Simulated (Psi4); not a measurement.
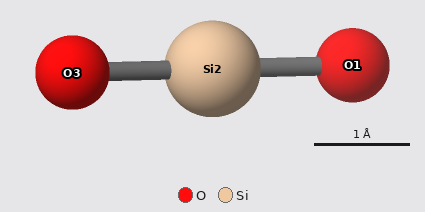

*The structure as given in the input (ball-and-stick view, seen at a tilt; atoms are numbered from 1 in the order of the input).*

Geometry relaxation, with input and output: SiO2 (part 1 of 4)

SiO2, computed with wB97X-D/def2-TZVP, RKS (Psi4 1.11).

The geometry comes from this level: UFF from SMILES.

Input file (o2si.py):
```python
import psi4
from rdkit import Chem
from rdkit.Chem import AllChem

psi4.set_memory('1600 MB')
psi4.set_num_threads(1)
psi4.set_output_file('psi4.out', False)

rd = Chem.AddHs(Chem.MolFromSmiles('O=[Si]=O'))
AllChem.EmbedMolecule(rd, randomSeed=756)
AllChem.UFFOptimizeMolecule(rd, maxIters=2000)
atoms = '\n'.join(Chem.MolToXYZBlock(rd).splitlines()[2:])
m = psi4.geometry('0 1\n' + atoms + '')

psi4.set_options({
    'reference': 'rks',
    'geom_maxiter': 60,
})

e, wfn = psi4.optimize('wb97x-d/def2-TZVP', molecule=m, return_wfn=True)
print(f'total energy {e:.8f} hartree = {e * 27.211386:.5f} eV')
print(m.to_string(dtype='xyz', units='Angstrom'))
for k, v in sorted(psi4.core.scalar_variables().items()):
    print(f'{k:45s} {v:18.10f}')
```

Machine: 1 thread of Intel Xeon @ 2.50GHz (Skylake/Cascade Lake), 160 GiB of memory available, shared host.

Launched with:
```bash
python o2si.py
```

Output:
```
Psi4 1.11 release

gradient() will perform analytic gradient computation.

   => Loading Basis Set <=

    Name: DEF2-TZVP
    Role: ORBITAL
    Keyword: BASIS

   => WB97X-D: Empirical Dispersion <=

    Chai and Head-Gordon Dispersion Correction

        s6 =       1.000000

         ---------------------------------------------------------
                                   SCF
                              RKS Reference
                        1 Threads,   1525 MiB Core
         ---------------------------------------------------------

  ==> Geometry <==

    Molecular point group: d2h
    Full point group: D_inf_h

    Geometry (in Angstrom), charge = 0, multiplicity = 1:

       Center              X                  Y                   Z               Mass
    ------------   -----------------  -----------------  -----------------  -----------------
         O           -1.571099382983    -0.000000000000     0.000000000000    15.994914619570
         SI           0.000000000000     0.000000000000     0.000000000000    27.976926534650
         O            1.571099382983     0.000000000000     0.000000000000    15.994914619570

  Running in d2h symmetry.

  Rotational constants: A = ************  B =      0.21349  C =      0.21349 [cm^-1]
  Rotational constants: A = ************  B =   6400.26508  C =   6400.26508 [MHz]
  Nuclear repulsion =   86.225841215911032

  Charge       = 0
  Multiplicity = 1
  Electrons    = 30
  Nalpha       = 15
  Nbeta        = 15

  ==> Algorithm <==

  SCF Algorithm Type is DF.
  DIIS enabled.
  MOM disabled.
  Fractional occupation disabled.
  Guess Type is SAD.
  Energy threshold   = 1.00e-08
  Density threshold  = 1.00e-08
  Integral threshold = 1.00e-12

  ==> Primary Basis <==

  Basis Set: DEF2-TZVP
    Blend: DEF2-TZVP
    Number of shells: 35
    Number of basis functions: 99
    Number of Cartesian functions: 114
    Spherical Harmonics?: true
    Max angular momentum: 3

  ==> DFT Potential <==

   => LibXC <=

    Version 7.1.2

   => Composite Functional: WB97X-D <=

    wB97X-D Hyb-GGA Exchange-Correlation Functional

    Deriv               =              1
    GGA                 =           TRUE
    Meta                =          FALSE

    Exchange Hybrid     =           TRUE
    MP2 Hybrid          =          FALSE

   => Exchange-Correlation Functionals <=

    1.0000   wB97X-D range-separated functional

   => Exact (HF) Exchange <=

    0.7780            HF,LR [omega = 0.2000]
    0.2220               HF

   => LibXC Density Thresholds  <==

    XC_HYB_GGA_XC_WB97X_D:  1.00E-14

   => Molecular Quadrature <=

    Radial Scheme          =       TREUTLER
    Pruning Scheme         =           NONE
    Nuclear Scheme         =       TREUTLER

    Blocking Scheme        =         OCTREE
    BS radius alpha        =              1
    Pruning alpha          =              1
    Radial Points          =             75
    Spherical Points       =            302
    Total Points           =          65340
    Total Blocks           =            573
    Max Points             =            255
    Max Functions          =             97
    Weights Tolerance      =       1.00E-15

   => Loading Basis Set <=

    Name: (DEF2-TZVP AUX)
    Role: JKFIT
    Keyword: DF_BASIS_SCF

  ==> Integral Setup <==

  DFHelper Memory: AOs need 0.063 GiB; user supplied 0.971 GiB.
  SCF_SUBTYPE=INCORE selected. In-core MEM_DF algorithm will be used.
  Using in-core AOs.

  ==> MemDFJK: Density-Fitted J/K Matrices <==

    J tasked:                   Yes
    K tasked:                   Yes
    wK tasked:                  Yes
    Omega:                2.000E-01
    Memory [MiB]:               994
    Algorithm:                 Core
    Schwarz Cutoff:           1E-12
    Mask sparsity (%):       2.7956
    Fitting Condition:        1E-10

   => Auxiliary Basis Set <=

  Basis Set: (DEF2-TZVP AUX)
    Blend: DEF2-UNIVERSAL-JKFIT
    Number of shells: 88
    Number of basis functions: 282
    Number of Cartesian functions: 341
    Spherical Harmonics?: true
    Max angular momentum: 4

  Cached 100.0% of DFT collocation blocks in 0.146 [GiB].

  Minimum eigenvalue in the overlap matrix is 1.3352412897E-03.
  Reciprocal condition number of the overlap matrix is 3.0387566812E-04.
    Using symmetric orthogonalization.

  ==> Pre-Iterations <==

  SCF Guess: Superposition of Atomic Densities via on-the-fly atomic UHF (no occupation information).

   -------------------------
    Irrep   Nso     Nmo
   -------------------------
     Ag        23      23
     B1g        9       9
     B2g        9       9
     B3g        5       5
     Au         4       4
     B1u       14      14
     B2u       14      14
     B3u       21      21
   -------------------------
    Total      99      99
   -------------------------

  ==> Iterations <==

                           Total Energy        Delta E     RMS |[F,P]|

   @DF-RKS iter SAD:  -438.92260575921392   -4.38923e+02   0.00000e+00
   @DF-RKS iter   1:  -439.55941553414254   -6.36810e-01   2.57604e-02 ADIIS/DIIS
   @DF-RKS iter   2:  -438.81006332203560    7.49352e-01   4.30493e-02 ADIIS/DIIS
   @DF-RKS iter   3:  -439.94748247017230   -1.13742e+00   3.65610e-03 ADIIS/DIIS
   @DF-RKS iter   4:  -439.95290340031289   -5.42093e-03   5.38328e-04 ADIIS/DIIS
   @DF-RKS iter   5:  -439.95304783886104   -1.44439e-04   1.68101e-04 ADIIS/DIIS
   @DF-RKS iter   6:  -439.95306940091183   -2.15621e-05   1.79560e-05 DIIS
   @DF-RKS iter   7:  -439.95307064906962   -1.24816e-06   5.17093e-06 DIIS
   @DF-RKS iter   8:  -439.95307075018673   -1.01117e-07   9.43472e-07 DIIS
   @DF-RKS iter   9:  -439.95307075138635   -1.19962e-09   2.64918e-07 DIIS
   @DF-RKS iter  10:  -439.95307075143478   -4.84306e-11   2.32686e-08 DIIS
   @DF-RKS iter  11:  -439.95307075143495   -1.70530e-13   3.06886e-09 DIIS
  Energy and wave function converged.

  ==> Post-Iterations <==

   Electrons on quadrature grid:
      Ntotal   =   30.0000053765 ; deviation = 5.377e-06

    Orbital Energies [Eh]
    ---------------------

    Doubly Occupied:

       1Ag   -66.370737     1B3u  -19.287585     2Ag   -19.287549
       3Ag    -5.492503     1B1u   -3.839934     1B2u   -3.839934
       2B3u   -3.829597     4Ag    -1.084078     3B3u   -1.062579
       5Ag    -0.566897     4B3u   -0.483641     2B1u   -0.468391
       2B2u   -0.468391     1B1g   -0.429461     1B2g   -0.429461

    Virtual:

       6Ag    -0.071473     3B1u    0.024746     3B2u    0.024746
       5B3u    0.178480     7Ag     0.215537     4B2u    0.239604
       4B1u    0.239604     8Ag     0.252080     1B3g    0.252081
       2B1g    0.447603     2B2g    0.447603     9Ag     0.478086
       6B3u    0.509679     3B1g    0.567869     3B2g    0.567869
       7B3u    0.573384     5B2u    0.626815     5B1u    0.626815
      10Ag     0.752097    11Ag     0.840396     8B3u    0.855664
       9B3u    0.964221     1Au     0.964221     2B3g    0.975859
      12Ag     0.975860     6B1u    1.037440     6B2u    1.037440
       4B1g    1.067643     4B2g    1.067643     7B1u    1.199325
       7B2u    1.199325    13Ag     1.242445     8B1u    1.314621
       8B2u    1.314621    10B3u    1.387941     3B3g    1.604454
      14Ag     1.604461     2Au     1.820894    11B3u    1.820900
       5B1g    2.009554     5B2g    2.009554    12B3u    2.059195
      15Ag     2.261179     9B1u    2.293896     9B2u    2.293896
      13B3u    2.346344     6B1g    2.685200     6B2g    2.685200
      16Ag     2.911188    14B3u    3.051451    10B2u    3.127314
      10B1u    3.127314    17Ag     3.633453    15B3u    4.315671
      18Ag     5.189994     4B3g    5.189995     7B1g    5.209621
       7B2g    5.209621    11B2u    5.219822    11B1u    5.219822
      12B2u    5.257217    12B1u    5.257217    16B3u    5.293694
       3Au     5.293697     8B2g    5.317602     8B1g    5.317602
      17B3u    5.438776    19Ag     5.447960    13B2u    6.097940
      13B1u    6.097940     5B3g    6.312549    20Ag     6.312632
       4Au     6.395601    18B3u    6.395692     9B2g    6.589730
       9B1g    6.589730    19B3u    6.799324    21Ag     6.909850
      14B1u    6.926455    14B2u    6.926455    20B3u    7.165080
      22Ag    10.687983    23Ag    43.360165    21B3u   43.911297

    Final Occupation by Irrep:
             Ag   B1g   B2g   B3g    Au   B1u   B2u   B3u
    DOCC [     5,    1,    1,    0,    0,    2,    2,    4 ]
    NA   [     5,    1,    1,    0,    0,    2,    2,    4 ]
    NB   [     5,    1,    1,    0,    0,    2,    2,    4 ]

  @DF-RKS Final Energy:  -439.95307075143495

   => Energetics <=

    Nuclear Repulsion Energy =             86.2258412159110321
    One-Electron Energy =                -779.7626201138492661
    Two-Electron Energy =                 280.8586646142381369
    DFT Exchange-Correlation Energy =     -27.2748038166201638
    Empirical Dispersion Energy =          -0.0001526511146371
    VV10 Nonlocal Energy =                  0.0000000000000000
    Total Energy =                       -439.9530707514349501

Computation Completed

Properties will be evaluated at   0.000000,   0.000000,   0.000000 [a0]

Properties computed using the SCF density matrix

 Multipole Moments:

 ------------------------------------------------------------------------------------
     Multipole            Electronic (a.u.)      Nuclear  (a.u.)        Total (a.u.)
 ------------------------------------------------------------------------------------

 L = 1.  Multiply by 2.5417464519 to convert [e a0] to [Debye]
 Dipole X            :          0.0000000            0.0000000            0.0000000
 Dipole Y            :          0.0000000            0.0000000            0.0000000
 Dipole Z            :          0.0000000            0.0000000            0.0000000
 Magnitude           :                                                    0.0000000

 ------------------------------------------------------------------------------------

	total time  =          4 seconds =       0.07 minutes

         ------------------------------------------------------------
                                   SCF GRAD
         ------------------------------------------------------------

  ==> Geometry <==

    Molecular point group: d2h
    Full point group: D_inf_h

    Geometry (in Angstrom), charge = 0, multiplicity = 1:

       Center              X                  Y                   Z               Mass
    ------------   -----------------  -----------------  -----------------  -----------------
         O           -1.571099382983    -0.000000000000     0.000000000000    15.994914619570
         SI           0.000000000000     0.000000000000     0.000000000000    27.976926534650
         O            1.571099382983     0.000000000000     0.000000000000    15.994914619570

  Nuclear repulsion =   86.225841215911032

  ==> Basis Set <==

  Basis Set: DEF2-TZVP
    Blend: DEF2-TZVP
    Number of shells: 35
    Number of basis functions: 99
    Number of Cartesian functions: 114
    Spherical Harmonics?: true
    Max angular momentum: 3

  ==> DFJKGrad: Density-Fitted SCF Gradients <==

    Gradient:                    1
    J tasked:                  Yes
    K tasked:                  Yes
    wK tasked:                 Yes
    Omega:               2.000E-01
    Integrals threads:           1
    Memory [MiB]:             1144
    Schwarz Cutoff:          1E-12
    Fitting Condition:       1E-10

   => Auxiliary Basis Set <=

  Basis Set: (DEF2-TZVP AUX)
    Blend: DEF2-UNIVERSAL-JKFIT
    Number of shells: 88
    Number of basis functions: 282
    Number of Cartesian functions: 341
    Spherical Harmonics?: true
    Max angular momentum: 4

   => Molecular Quadrature <=

    Radial Scheme          =       TREUTLER
    Pruning Scheme         =           NONE
    Nuclear Scheme         =       TREUTLER

    Blocking Scheme        =         OCTREE
    BS radius alpha        =              1
    Pruning alpha          =              1
    Radial Points          =             75
    Spherical Points       =            302
    Total Points           =          65340
    Total Blocks           =            573
    Max Points             =            255
    Max Functions          =             97
    Weights Tolerance      =       1.00E-15

  -Total Gradient:
     Atom            X                  Y                   Z
    ------   -----------------  -----------------  -----------------
       1       -0.067835062743    -0.000000000000     0.000000000000
       2        0.000000000000    -0.000000000000     0.000000000000
       3        0.067835062743     0.000000000000    -0.000000000000

	total time  =          2 seconds =       0.03 minutes

    			-----------------------------------------

    			 OPTKING 3.0: for geometry optimizations

    			        with contributions from

    			-----------------------------------------

	                            ===> Fragment 1 <==

	 Z (Atomic Numbers)          Masses                          Geom
	       8.000000            15.994915         -2.96894755 -0.00000000  0.00000000
	      14.000000            27.976927          0.00000000  0.00000000  0.00000000
	       8.000000            15.994915          2.96894755  0.00000000  0.00000000

	 - Coordinate -           - BOHR/RAD -       - ANG/DEG -
	 R(1,2)           =         2.968948           1.571099
	 R(2,3)           =         2.968948           1.571099
	 L(1,2,3)         =         3.141593         180.000000
	 l(1,2,3)         =         3.141593         180.000000

	        --- Internal Coordinate Step in ANG or DEG, aJ/ANG or AJ/DEG ---
	-------------------------------------------------------------------------------
	           Coordinate      Previous         Force          Change          New
	           ----------      --------        ------          ------        ------
	               R(1,2)       1.57110       -0.55887       -0.06104       1.51005
	               R(2,3)       1.57110       -0.55887       -0.06104       1.51005
	             L(1,2,3)     180.00000       -0.00000        0.00000     180.00000
	             l(1,2,3)     180.00000        0.00000        0.00000     180.00000
	-------------------------------------------------------------------------------

	                                 ==> Convergence Check <==

	Measures of convergence in internal coordinates in au.

	Criteria marked as inactive (o), active & met (*), and active & unmet ( ).

	----------------------------------------------------------------------------------------------~
	   Step    Total Energy     Delta E     Max Force     RMS Force      Max Disp      RMS Disp   ~
	----------------------------------------------------------------------------------------------~
	  Convergence Criteria     1.00e-06 *    3.00e-04 *             o    1.20e-03 *             o~
	----------------------------------------------------------------------------------------------~
	     1    -439.95307075   -4.40e+02      6.78e-02      4.80e-02 o    1.15e-01      8.16e-02 o  ~
	----------------------------------------------------------------------------------------------

Next Geometry in Ang
	Fragment 1 (Ang)

	    O  -1.5100544965  -0.0000000000   0.0000000000
	   Si   0.0000000000   0.0000000000   0.0000000000
	    O   1.5100544965   0.0000000000   0.0000000000

    Structure for next step:
    Molecular point group: d2h
    Full point group: D_inf_h

    Geometry (in Angstrom), charge = 0, multiplicity = 1:

    O           -1.510054496492    -0.000000000000     0.000000000000
    SI           0.000000000000    -0.000000000000     0.000000000000
    O            1.510054496492     0.000000000000     0.000000000000

gradient() will perform analytic gradient computation.

  ==> Geometry <==

    Molecular point group: d2h
    Full point group: D_inf_h

    Geometry (in Angstrom), charge = 0, multiplicity = 1:

       Center              X                  Y                   Z               Mass
    ------------   -----------------  -----------------  -----------------  -----------------
         O           -1.510054496492    -0.000000000000     0.000000000000    15.994914619570
         SI          -0.000000000000     0.000000000000     0.000000000000    27.976926534650
         O            1.510054496492     0.000000000000     0.000000000000    15.994914619570

  Running in d2h symmetry.

  Rotational constants: A = ************  B =      0.23110  C =      0.23110 [cm^-1]
  Rotational constants: A = ************  B =   6928.19393  C =   6928.19393 [MHz]
  Nuclear repulsion =   89.711574149316363

  Charge       = 0
  Multiplicity = 1
  Electrons    = 30
  Nalpha       = 15
  Nbeta        = 15

  ==> Algorithm <==

  SCF Algorithm Type is DF.
  DIIS enabled.
  MOM disabled.
  Fractional occupation disabled.
  Guess Type is READ.
  Energy threshold   = 1.00e-08
  Density threshold  = 1.00e-08
  Integral threshold = 1.00e-12

   => Molecular Quadrature <=

    Radial Scheme          =       TREUTLER
    Pruning Scheme         =           NONE
    Nuclear Scheme         =       TREUTLER

    Blocking Scheme        =         OCTREE
    BS radius alpha        =              1
    Pruning alpha          =              1
    Radial Points          =             75
    Spherical Points       =            302
    Total Points           =          65314
    Total Blocks           =            577
    Max Points             =            255
    Max Functions          =             97
    Weights Tolerance      =       1.00E-15

   => Loading Basis Set <=

    Name: DEF2-TZVP
    Role: ORBITAL
    Keyword: BASIS

  Reading orbitals from file scr/psi4.default.2274943.180.npy, no projection.

  ==> Integral Setup <==

  DFHelper Memory: AOs need 0.063 GiB; user supplied 0.970 GiB.
  SCF_SUBTYPE=INCORE selected. In-core MEM_DF algorithm will be used.
  Using in-core AOs.

  ==> MemDFJK: Density-Fitted J/K Matrices <==
```

Run time: the Psi4 run behind this (3 atoms in its input) needed 26 s on one thread of Intel Xeon Platinum 8259CL (Skylake/Cascade Lake). The machine was shared with other jobs, which can slow a run.
